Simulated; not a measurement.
# Mg5Zn3 (Zn on 38 % of the Mg sites, one arrangement): core-level shifts

Wanted: how composition and neighbours shift and broaden the core lines of Mg5Zn3 (Zn on 38 % of the Mg sites, one arrangement).

Method: DFT, r2SCAN, plane-wave PAW, default files, scalar-relativistic.

**1. The structure**

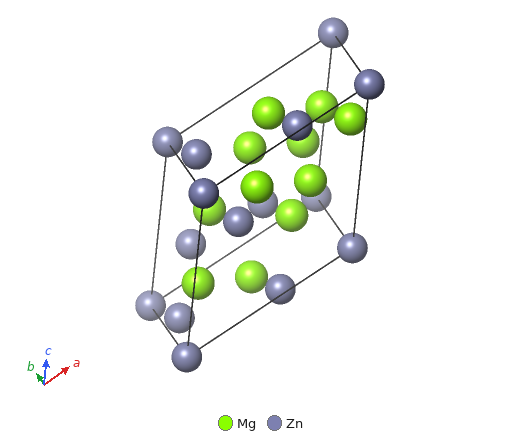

The cell as given, slightly off an axis (magnesium green, zinc blue). Some periodic images of atoms are drawn too.

**2. Relaxation**

Atoms near a foreign or missing neighbour move off the ideal sites, so they are relaxed first.

input.yaml

```yaml
crystal:
  lattice:
    - [-4.5743954271, 2.6410284312, 4.9615699616]
    - [-4.5743954271, 2.6410284312, -4.9615699616]
    - [-3.0495969514, -5.2820568624, 4.9615699616]
  atoms:
    - { symbol: Mg, position: [0.875, 0.625, 0.75] }
    - { symbol: Mg, position: [0.375, 0.125, 0.75] }
    - { symbol: Mg, position: [0.25, 0.75, 0.5] }
    - { symbol: Mg, position: [0.75, 0.25, 0.5] }
    - { symbol: Zn, position: [0.625, 0.875, 0.25] }
    - { symbol: Mg, position: [0.125, 0.375, 0.25] }
    - { symbol: Mg, position: [0.5, 0.5, 0.0] }
    - { symbol: Zn, position: [0.0, 0.0, 0.0] }
    - { symbol: Zn, position: [0.3333333333, 0.3333333333, 0.5] }
    - { symbol: Mg, position: [0.8333333333, 0.8333333333, 0.5] }
    - { symbol: Mg, position: [0.7083333333, 0.4583333333, 0.25] }
    - { symbol: Zn, position: [0.2083333333, 0.9583333333, 0.25] }
    - { symbol: Zn, position: [0.0833333333, 0.5833333333, 0.0] }
    - { symbol: Zn, position: [0.5833333333, 0.0833333333, 0.0] }
    - { symbol: Mg, position: [0.9583333333, 0.2083333333, 0.75] }
    - { symbol: Mg, position: [0.4583333333, 0.7083333333, 0.75] }
kpoints:
  mp_grid: { grid: [4, 4, 4] }
scf:
  occupations: { method: fermi_dirac, width: 0.08 }
  n_extra_bands: 16
hamiltonian:
  xc: r2scan
  pseudopotentials: { kind: paw }
output:
  forces: true
relax:
  f_tol: 0.04
  max_steps: 35
```

Command:

```console
$ dft run input.yaml --threads 4 --pin off --max-ram 14336MiB --backend cpu --events-out ev --progress --plain --runs-dir out
```

Numbers of over 12 decimals in the logs are rounded to 6 here.

The log of the run:

```text
scf.n_extra_bands = 16 over 86 filled bands (N_el = 172.0): the run solves 102 bands
Engine: dft, x86_64-unknown-linux-gnu
Pseudopotentials: kind: paw
Pseudopotential: Mg, paw, valence charge 10, recommended cutoff 500 eV (meta_gga), Mg.paw
Pseudopotential: Zn, paw, valence charge 12, recommended cutoff 500 eV (meta_gga), Zn.paw
Functional definition: r2SCAN
  parameter k0 = 0.174
  parameter k1 = 0.065
  parameter a1 = 4.9479
  exchange = r2scan_x(k0 = k0, k1 = k1, a1 = a1)
  correlation = r2scan_c
Crystal: 16 atoms, lattice volume = 319.687 Å³
Basis set: ecut = 500 eV, 8107 PW (Γ), exchange–correlation on 216×216×240 points (64 copies of the dense FFT grid, shifted against one another)
Bands: 102, of which v1, the nominal top of the filled ones, is band 86 counted from 1 (85 counted from 0)
Symmetry: 1 space group operations
Space group: P1 (ITA 1), of the structure as read, at distance tolerance 6.8e-5 Å
k-points: 36 of 64 (time reversal used)
Non-local potential: Mg, projectors of the file, l = 0: 3, l = 1: 2, l = 2: 1
Non-local potential: Zn, projectors of the file, l = 0: 2, l = 1: 2, l = 2: 3, l = 3: 1
PAW form: soft (Blöchl's): semilocal exchange-correlation on the pseudo side does not see the compensation charge
PAW frozen core: Mg, regenerated for the run's functional (the file was generated under x = pbe(κ = 0.804, μ = 0.219515), c = pbe(β = 0.066725))
PAW frozen core: Zn, regenerated for the run's functional (the file was generated under x = pbe(κ = 0.804, μ = 0.219515), c = pbe(β = 0.066725))
PAW one-centre angular grid: Mg, 302 points (default); XC on 224 Gauss nodes
PAW one-centre angular grid: Zn, 590 points (default); XC on 261 of its mesh's 2673 points in the sphere
Initial density: superposition of atomic densities (neutral atoms: chi_scale 0, normalization atom), corrected by the library's trained network
Initial wavefunctions: pseudopotential atomic-orbital guess
Functional: x = r2scan, c = r2scan; τ floored in thin density (d = 2e-4 eV/Å³)
SCF iter   1: F=—  HF=-39217.601310 eV  |F-HF|=—  |Δ(HF+E_count)|=         —  Δρ=1.36e-2  dr2=3.64e-1  dr2_τ=7.54e-3  ethr=1.77e-3  ⟨swp⟩=7.8  Hψ=14636  notcnv=0  defer=65
preconditioner: auto → Kerker (q_TF=auto, 2.461 Å⁻¹)  [metal: Δε(μ)=0.008 eV  Ē_g=8.845 eV  σ=0.080 eV  W_gap=0.03  n_scr=78 (ndim 8)  ℏωp=19.9 eV  f_vac=0.000  D(μ)=6.03/eV (n_scr^D=34)]
SCF iter   2: F=—  HF=-39217.585821 eV  |F-HF|=—  |Δ(HF+E_count)|=   1.55e-2  Δρ=3.05e-3  dr2=3.44e-2  dr2_τ=1.38e-3  ethr=2.12e-4  ⟨swp⟩=2.0  Hψ=6349  notcnv=0  defer=131
SCF iter   3: F=—  HF=-39217.572496 eV  |F-HF|=—  |Δ(HF+E_count)|=   1.33e-2  Δρ=2.87e-3  dr2=3.43e-2  dr2_τ=1.84e-4  ethr=2.00e-5  ⟨swp⟩=2.0  Hψ=5596  notcnv=0  defer=131
SCF iter   4: F=—  HF=-39217.567871 eV  |F-HF|=—  |Δ(HF+E_count)|=   4.63e-3  Δρ=8.84e-4  dr2=6.65e-3  dr2_τ=2.19e-5  ethr=1.99e-5  ⟨swp⟩=2.6  Hψ=4802  notcnv=0  defer=131
SCF iter   5: F=—  HF=-39217.567043 eV  |F-HF|=—  |Δ(HF+E_count)|=   8.27e-4  Δρ=3.19e-4  dr2=6.06e-4  dr2_τ=1.31e-6  ethr=3.87e-6  ⟨swp⟩=2.1  Hψ=5184  notcnv=0  defer=131
SCF iter   6: F=—  HF=-39217.566995 eV  |F-HF|=—  |Δ(HF+E_count)|=   4.84e-5  Δρ=2.07e-4  dr2=9.37e-5  dr2_τ=6.95e-7  ethr=3.52e-7  ⟨swp⟩=2.0  Hψ=5631  notcnv=0  defer=130
SCF iter   7: F=-39217.566945 eV  HF=-39217.566944 eV  |F-HF|=1.21e-6  |Δ(HF+E_count)|=   5.13e-5  Δρ=6.30e-5  dr2=1.03e-5  dr2_τ=1.00e-7  ethr=2.33e-8  ⟨swp⟩=4.6  Hψ=13391  notcnv=0
SCF 1 converged in 7 iterations: F = -39217.566945 eV  dr2 = 1.03e-5
  greatest PAW one-centre occupation: 1.000 electrons in one spin orbital (limit 2), on the Mg atom at site 3 (counted from 0), in its partial waves of l = 0
relax step   1: F+E_penalty+E_count = -39217.56694479 eV  Δ(F+E_penalty+E_count) = +0.000e0 eV  max|allowed force component| = 6.809e-1 eV/Å  Δτ_max = 0.0000 Å  (7 SCF iters, dr2 threshold 4.00e-5 eV, accepted)
Initial density: handed on by an earlier stage of this run
Initial wavefunctions: those handed on with the density
iter 1 solved again at ethr=1.58e-4 eV; its pass at ethr=3.10e-3 eV (dr2=2.72e-1 eV) is discarded
SCF iter   1: F=—  HF=-39216.707040 eV  |F-HF|=—  |Δ(HF+E_count)|=         —  Δρ=5.26e-3  dr2=2.65e-1  dr2_τ=7.86e-1  ethr=1.58e-4  ⟨swp⟩=1.0  Hψ=15174  notcnv=0  defer=39
preconditioner: auto → Kerker (q_TF=auto, 2.461 Å⁻¹)  [metal: Δε(μ)=0.006 eV  Ē_g=8.664 eV  σ=0.080 eV  W_gap=0.02  n_scr=78 (ndim 8)  ℏωp=19.9 eV  f_vac=0.000  D(μ)=6.23/eV (n_scr^D=34)]
SCF iter   2: F=—  HF=-39217.873577 eV  |F-HF|=—  |Δ(HF+E_count)|=    1.17e0  Δρ=3.54e-3  dr2=1.16e-1  dr2_τ=6.64e-4  ethr=1.54e-4  ⟨swp⟩=2.2  Hψ=7044  notcnv=0  defer=39
SCF iter   3: F=—  HF=-39217.857950 eV  |F-HF|=—  |Δ(HF+E_count)|=   1.56e-2  Δρ=1.09e-3  dr2=1.01e-2  dr2_τ=3.60e-4  ethr=6.72e-5  ⟨swp⟩=2.0  Hψ=4230  notcnv=0  defer=39
SCF iter   4: F=—  HF=-39217.856892 eV  |F-HF|=—  |Δ(HF+E_count)|=   1.06e-3  Δρ=7.79e-4  dr2=2.02e-3  dr2_τ=4.05e-5  ethr=5.86e-6  ⟨swp⟩=2.0  Hψ=5262  notcnv=0  defer=120
SCF iter   5: F=—  HF=-39217.856796 eV  |F-HF|=—  |Δ(HF+E_count)|=   9.58e-5  Δρ=5.48e-4  dr2=8.43e-4  dr2_τ=1.11e-5  ethr=1.18e-6  ⟨swp⟩=2.0  Hψ=5207  notcnv=0  defer=120
SCF iter   6: F=—  HF=-39217.856503 eV  |F-HF|=—  |Δ(HF+E_count)|=   2.92e-4  Δρ=1.39e-4  dr2=9.91e-5  dr2_τ=1.74e-6  ethr=4.90e-7  ⟨swp⟩=2.0  Hψ=5207  notcnv=0  defer=120
SCF iter   7: F=-39217.856515 eV  HF=-39217.856516 eV  |F-HF|=1.51e-6  |Δ(HF+E_count)|=   1.29e-5  Δρ=5.24e-5  dr2=1.35e-5  dr2_τ=1.80e-7  ethr=1.68e-8  ⟨swp⟩=4.0  Hψ=13136  notcnv=0
SCF 2 converged in 7 iterations: F = -39217.856515 eV  dr2 = 1.35e-5
  greatest PAW one-centre occupation: 1.000 electrons in one spin orbital (limit 2), on the Mg atom at site 2 (counted from 0), in its partial waves of l = 0
relax step   2: F+E_penalty+E_count = -39217.85651489 eV  Δ(F+E_penalty+E_count) = -2.896e-1 eV  max|allowed force component| = 1.582e-1 eV/Å  Δτ_max = 0.1947 Å  (7 SCF iters, dr2 threshold 2.90e-5 eV, accepted)
SCF iter   1: F=—  HF=-39217.740263 eV  |F-HF|=—  |Δ(HF+E_count)|=         —  Δρ=1.28e-3  dr2=6.29e-3  dr2_τ=8.11e-2  ethr=1.41e-4  ⟨swp⟩=5.2  Hψ=10365  notcnv=0  defer=57
preconditioner: auto → Kerker (q_TF=auto, 2.461 Å⁻¹)  [metal: Δε(μ)=0.009 eV  Ē_g=8.622 eV  σ=0.080 eV  W_gap=0.03  n_scr=78 (ndim 8)  ℏωp=19.9 eV  f_vac=0.000  D(μ)=6.11/eV (n_scr^D=34)]
SCF iter   2: F=—  HF=-39217.883941 eV  |F-HF|=—  |Δ(HF+E_count)|=   1.44e-1  Δρ=9.95e-4  dr2=3.39e-3  dr2_τ=6.57e-5  ethr=3.66e-6  ⟨swp⟩=2.0  Hψ=7801  notcnv=0  defer=119
SCF iter   3: F=—  HF=-39217.884305 eV  |F-HF|=—  |Δ(HF+E_count)|=   3.64e-4  Δρ=4.82e-4  dr2=1.08e-3  dr2_τ=1.23e-5  ethr=1.97e-6  ⟨swp⟩=1.9  Hψ=3655  notcnv=0  defer=119
SCF iter   4: F=—  HF=-39217.884531 eV  |F-HF|=—  |Δ(HF+E_count)|=   2.26e-4  Δρ=2.38e-4  dr2=1.24e-4  dr2_τ=1.20e-6  ethr=6.29e-7  ⟨swp⟩=2.0  Hψ=6631  notcnv=0  defer=119
SCF iter   5: F=—  HF=-39217.884472 eV  |F-HF|=—  |Δ(HF+E_count)|=   5.86e-5  Δρ=9.08e-5  dr2=3.10e-5  dr2_τ=2.71e-7  ethr=7.20e-8  ⟨swp⟩=2.0  Hψ=5209  notcnv=0  defer=119
SCF iter   6: F=—  HF=-39217.884539 eV  |F-HF|=—  |Δ(HF+E_count)|=   6.67e-5  Δρ=2.21e-5  dr2=2.54e-6  dr2_τ=2.91e-8  ethr=1.80e-8  ⟨swp⟩=2.0  Hψ=5301  notcnv=0  defer=119
SCF iter   7: F=—  HF=-39217.884539 eV  |F-HF|=—  |Δ(HF+E_count)|=   4.04e-7  Δρ=8.62e-6  dr2=3.26e-7  dr2_τ=1.70e-9  ethr=1.48e-9  ⟨swp⟩=2.0  Hψ=5582  notcnv=0  defer=119
SCF iter   8: F=—  HF=-39217.884539 eV  |F-HF|=—  |Δ(HF+E_count)|=   4.32e-8  Δρ=7.57e-6  dr2=1.55e-7  dr2_τ=1.07e-9  ethr=5.81e-11  ⟨swp⟩=4.1  Hψ=13208  notcnv=0
SCF iter   9: F=-39217.884539 eV  HF=-39217.884539 eV  |F-HF|=2.05e-8  |Δ(HF+E_count)|=   5.81e-8  Δρ=2.95e-6  dr2=5.45e-8  dr2_τ=2.72e-10  ethr=5.81e-11  ⟨swp⟩=4.0  Hψ=11321  notcnv=0
SCF 3 converged in 9 iterations: F = -39217.884539 eV  dr2 = 5.45e-8
relax step   3: F+E_penalty+E_count = -39217.88453899 eV  Δ(F+E_penalty+E_count) = -2.802e-2 eV  max|allowed force component| = 7.171e-2 eV/Å  Δτ_max = 0.0591 Å  (9 SCF iters, accepted)
[...]
relax step   4: F+E_penalty+E_count = -39217.89423402 eV  Δ(F+E_penalty+E_count) = -9.695e-3 eV  max|allowed force component| = 2.862e-2 eV/Å  Δτ_max = 0.0842 Å  (10 SCF iters, accepted)
[...]
relax step   5: F+E_penalty+E_count = -39217.89589417 eV  Δ(F+E_penalty+E_count) = -1.660e-3 eV  max|allowed force component| = 9.597e-3 eV/Å  Δτ_max = 0.0487 Å  (12 SCF iters, accepted)
[...]
relax step   6: F+E_penalty+E_count = -39217.89669990 eV  Δ(F+E_penalty+E_count) = -8.057e-4 eV  max|allowed force component| = 1.236e-2 eV/Å  Δτ_max = 0.0286 Å  (10 SCF iters, accepted)
SCF iter   1: F=—  HF=-39217.172594 eV  |F-HF|=—  |Δ(HF+E_count)|=         —  Δρ=2.31e-3  dr2=1.62e-2  dr2_τ=5.63e-1  ethr=1.02e-4  ⟨swp⟩=6.2  Hψ=11140  notcnv=0  defer=123
preconditioner: auto → Kerker (q_TF=auto, 2.461 Å⁻¹)  [metal: Δε(μ)=0.012 eV  Ē_g=8.638 eV  σ=0.080 eV  W_gap=0.04  n_scr=78 (ndim 8)  ℏωp=19.9 eV  f_vac=0.000  D(μ)=5.82/eV (n_scr^D=34)]
SCF iter   2: F=—  HF=-39217.898061 eV  |F-HF|=—  |Δ(HF+E_count)|=   7.25e-1  Δρ=2.76e-3  dr2=3.18e-2  dr2_τ=2.47e-4  ethr=9.41e-6  ⟨swp⟩=3.0  Hψ=9160  notcnv=0  defer=123
SCF iter   3: F=—  HF=-39217.899372 eV  |F-HF|=—  |Δ(HF+E_count)|=   1.31e-3  Δρ=2.00e-3  dr2=1.74e-2  dr2_τ=9.61e-5  ethr=9.41e-6  ⟨swp⟩=1.4  Hψ=3575  notcnv=0  defer=123
SCF iter   4: F=—  HF=-39217.901717 eV  |F-HF|=—  |Δ(HF+E_count)|=   2.34e-3  Δρ=9.13e-4  dr2=2.95e-3  dr2_τ=2.18e-5  ethr=9.41e-6  ⟨swp⟩=2.0  Hψ=5200  notcnv=0  defer=123
SCF iter   5: F=—  HF=-39217.901886 eV  |F-HF|=—  |Δ(HF+E_count)|=   1.69e-4  Δρ=2.65e-4  dr2=2.93e-4  dr2_τ=2.17e-6  ethr=1.71e-6  ⟨swp⟩=2.0  Hψ=5214  notcnv=0  defer=123
SCF iter   6: F=—  HF=-39217.902010 eV  |F-HF|=—  |Δ(HF+E_count)|=   1.24e-4  Δρ=9.46e-5  dr2=4.80e-5  dr2_τ=5.34e-7  ethr=1.70e-7  ⟨swp⟩=2.0  Hψ=5218  notcnv=0  defer=123
SCF iter   7: F=—  HF=-39217.902083 eV  |F-HF|=—  |Δ(HF+E_count)|=   7.32e-5  Δρ=3.24e-5  dr2=4.73e-6  dr2_τ=5.81e-8  ethr=2.79e-8  ⟨swp⟩=2.0  Hψ=5221  notcnv=0  defer=123
SCF iter   8: F=—  HF=-39217.902085 eV  |F-HF|=—  |Δ(HF+E_count)|=   1.61e-6  Δρ=3.66e-5  dr2=3.31e-6  dr2_τ=2.22e-8  ethr=2.75e-9  ⟨swp⟩=2.0  Hψ=5223  notcnv=0  defer=123
SCF iter   9: F=—  HF=-39217.902084 eV  |F-HF|=—  |Δ(HF+E_count)|=   1.33e-6  Δρ=7.80e-6  dr2=4.11e-7  dr2_τ=5.95e-10  ethr=1.93e-9  ⟨swp⟩=2.0  Hψ=5208  notcnv=0  defer=123
SCF iter  10: F=-39217.902084 eV  HF=-39217.902084 eV  |F-HF|=1.80e-9  |Δ(HF+E_count)|=   1.68e-8  Δρ=2.82e-6  dr2=3.96e-8  dr2_τ=1.53e-10  ethr=5.81e-11  ⟨swp⟩=3.0  Hψ=12821  notcnv=0
SCF 7 converged in 10 iterations: F = -39217.902084 eV  dr2 = 3.96e-8
relax step   7: F+E_penalty+E_count = -39217.90208374 eV  Δ(F+E_penalty+E_count) = -5.384e-3 eV  max|allowed force component| = 3.649e-2 eV/Å  Δτ_max = 0.1954 Å  (10 SCF iters, accepted)
iter 1 solved again at ethr=2.30e-11 eV; its pass at ethr=3.10e-3 eV (dr2=3.96e-8 eV) is discarded
SCF iter   1: F=—  HF=-39217.902084 eV  |F-HF|=—  |Δ(HF+E_count)|=         —  Δρ=2.82e-6  dr2=3.96e-8  dr2_τ=1.53e-10  ethr=2.30e-11  ⟨swp⟩=1.0  Hψ=10966  notcnv=0  defer=30
preconditioner: auto → Kerker (q_TF=auto, 2.461 Å⁻¹)  [metal: Δε(μ)=0.013 eV  Ē_g=8.642 eV  σ=0.080 eV  W_gap=0.04  n_scr=78 (ndim 8)  ℏωp=19.9 eV  f_vac=0.000  D(μ)=5.77/eV (n_scr^D=34)]
SCF iter   2: F=-39217.902084 eV  HF=-39217.902084 eV  |F-HF|=2.37e-9  |Δ(HF+E_count)|=   5.14e-9  Δρ=1.65e-6  dr2=2.04e-8  dr2_τ=6.28e-11  ethr=2.30e-11  ⟨swp⟩=4.0  Hψ=10892  notcnv=0
SCF 8 converged in 2 iterations: F = -39217.902084 eV  dr2 = 2.04e-8
SCF converged after 2 iterations
Free energy (F): -39217.902084 eV
Harris-Foulkes:  -39217.902084 eV  (|F-HF|=2.37e-9)
Internal energy: -39217.783540 eV  (E = F + TS)
E sigma→0 (E₀):  -39217.842812 eV
Entropy (-TS):   -0.118544 eV (-7.409 meV/atom)
Fermi energy:    7.100229 eV
--- Per-component energies (eV) ---
  E_band       = -3565.494844
  E_kinetic    = 1522.760432
  E_local      = -26277.140776  (includes V_loc(G=0)·N_el)
  E_nonlocal   = 4638.961459
  E_hartree    = 10034.880653
  E_xc         = -1008.377463
  E_vxc        = -709.684900  (∫ρ·V_xc dr)
  E_paw        = -14038.934697  (= ΣΔE_a)
  E_vpaw       = -2855.640844  (= ΣTr[D̂ρ^β])
  E_aug_tail   = -0.000335  (compensation charges beyond the density's cutoff)
  E_vtau       = 45.487858  (kinetic-family band-sum trace: ∫τ·v_τ [+ j·A + Jᵃ·Aᵃ] dr)
  E_ewald      = -14088.575019
  E_core_change = -1.357794  (= ΣΔE_core)
  E_smearing   = -0.118544  (= −TS)
  E_closure    = -0.000000  (closes the sum)
  Σ components = -39217.902084   (vs F -39217.902084, Δ=0.00e0)
--- Forces (eV/Å), atoms counted from 1 ---
  atom   1  Mg     0.00736951     0.00032956    -0.00870024
  atom   2  Mg     0.00428405     0.01514024    -0.01566079
  atom   3  Mg    -0.00461670     0.01336782    -0.01007074
  atom   4  Mg    -0.02230061    -0.01383891    -0.01416942
  atom   5  Zn     0.01068439     0.02247600     0.03648644
  atom   6  Mg     0.00291700    -0.00184109     0.00367287
  atom   7  Mg    -0.01004963    -0.00064665    -0.01996171
  atom   8  Zn     0.00052737    -0.01154004     0.01731902
  atom   9  Zn    -0.00138769    -0.00180995    -0.00765489
  atom  10  Mg    -0.00579032     0.01518186     0.02090703
  atom  11  Mg    -0.00900038    -0.00039843    -0.00942098
  atom  12  Zn    -0.00839783     0.00654790    -0.00979059
  atom  13  Zn    -0.00392637    -0.01330672    -0.00264092
  atom  14  Zn     0.00074328    -0.00936566     0.00361601
  atom  15  Mg     0.02201908     0.00115795     0.00904559
  atom  16  Mg     0.01692721    -0.02144377     0.00700580
  max |Σ_I F_I| component: 1.75e-5 eV/Å
--- Relaxed structure (7 steps of the walk, 7 accepted, 0 SCFs on fresh bases) ---
  F+E_penalty+E_count = -39217.90208374 eV   max|allowed force component| = 3.649e-2 eV/Å
  atoms:
    - { symbol: Mg, position: [0.870391, 0.643804, 0.771173] }
    - { symbol: Mg, position: [0.374140, 0.132467, 0.741246] }
    - { symbol: Mg, position: [0.253926, 0.747457, 0.505424] }
    - { symbol: Mg, position: [0.751705, 0.236910, 0.474893] }
    - { symbol: Zn, position: [0.630146, 0.872153, 0.250604] }
    - { symbol: Mg, position: [0.146762, 0.331407, 0.238151] }
    - { symbol: Mg, position: [0.482189, 0.510596, 0.00966471] }
    - { symbol: Zn, position: [-0.021211, 0.010451, -0.00447264] }
    - { symbol: Zn, position: [0.329552, 0.342074, 0.508967] }
    - { symbol: Mg, position: [0.848770, 0.817233, 0.471827] }
    - { symbol: Mg, position: [0.711627, 0.446639, 0.236395] }
    - { symbol: Zn, position: [0.248092, 0.967435, 0.275835] }
    - { symbol: Zn, position: [0.074308, 0.579645, -0.00381908] }
    - { symbol: Zn, position: [0.593066, 0.081044, -0.010089] }
    - { symbol: Mg, position: [0.956582, 0.207981, 0.739380] }
    - { symbol: Mg, position: [0.416619, 0.739372, 0.794821] }
```

Run time: 9.6 min. Hardware: 4 threads of Intel Xeon at 2.50GHz (Skylake/Cascade Lake), shared host; peak memory 2.3 GiB; 37 min of CPU time.

Relaxation path:

```tsv
step	energy less that of the first step (eV)	largest force component (eV/Å)
1	0.0000	0.6809
2	-0.2896	0.1582
3	-0.3176	0.0717
4	-0.3273	0.0286
5	-0.3289	0.0096
6	-0.3298	0.0124
7	-0.3351	0.0365
```

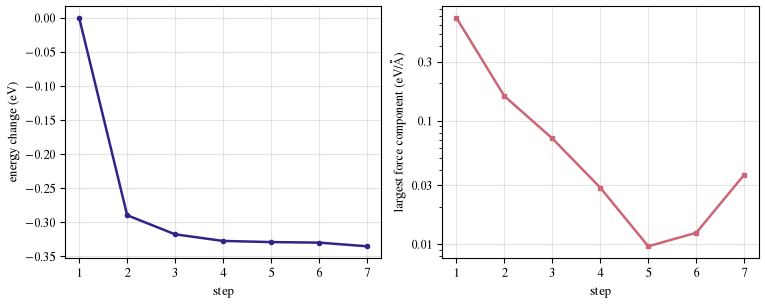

Energy and largest force along the relaxation.

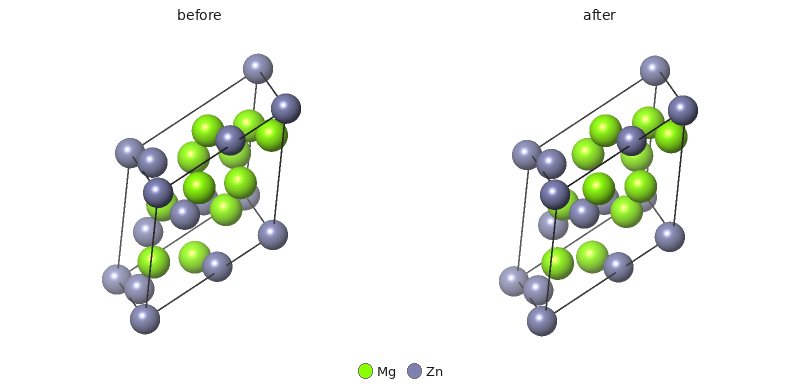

The structure before and after the relaxation, drawn at the same scale.

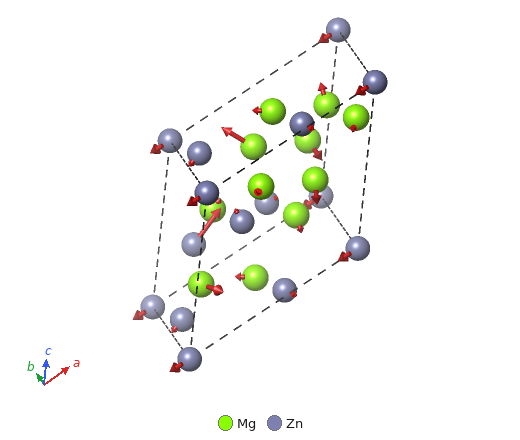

Displacements in the relaxation, exaggerated; the longest in the cell stands for 0.41 Å. Some periodic images of atoms are drawn too.

The atoms that moved most (Å):

```tsv
atom	dx	dy	dz	length
Zn12	-0.302	-0.007	0.280	0.412
Mg16	-0.088	-0.265	-0.139	0.312
Mg6	0.136	0.005	0.265	0.298
Zn8	0.063	-0.005	-0.179	0.190
Mg10	0.089	0.147	0.017	0.173
Mg4	0.129	0.103	-0.051	0.172
Mg1	-0.130	-0.074	-0.011	0.150
Mg7	0.004	-0.070	-0.093	0.117
```

This step gave:

```yaml
free_energy: -39217.9021 eV
energy_at_zero_smearing: -39217.8428 eV
smearing_term_ts: 0.1185 eV
fermi_energy: 7.100 eV
symmetry_operations: 1
```

The relaxation ends 21 meV an atom lower, with a largest force component of 0.036 eV/Å.

(Part 1 of 3 ends here.)

[Logs are printed without paths, hosts, clocks, repeated set-up lines and the standing remarks that a program may print on its own settings, such as how far it seeks lower states.]

[Hosts, paths, dates, database ids (printed as entryN), source tags and the programs' standing remarks are cut or masked in the printed files.]

[Maps of the electrostatic potential energy from the program leave out the sawtooth potential of an applied field or a dipole correction, so their vacuum need not be flat; work functions include it.]
